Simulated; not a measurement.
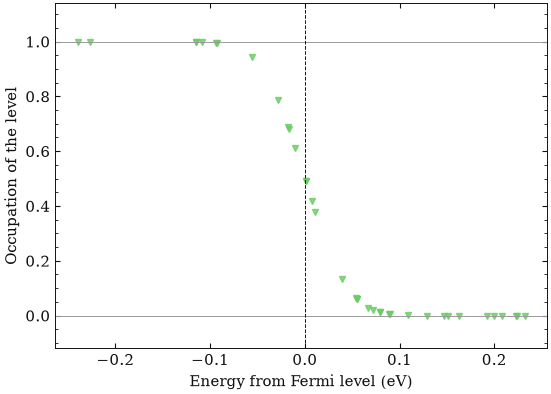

Occupations of the one-electron levels of the k mesh against their energy, from a run on HoRh, space group Pm-3m, 2 atoms in the cell, with the program.

### Name the smearing function and its width.

Gaussian smearing with a width of 0.05 eV. The occupations stay between 0 and 1 and die off fast, as an error function; the slope at the Fermi level is 1/(√π × width).

Cost: the run behind this (2 atoms in its input) needed 26 s of wall time on 4 threads of Arm Neoverse V1, with a peak memory of 0.62 GiB. The host was shared, and the program was a development build.
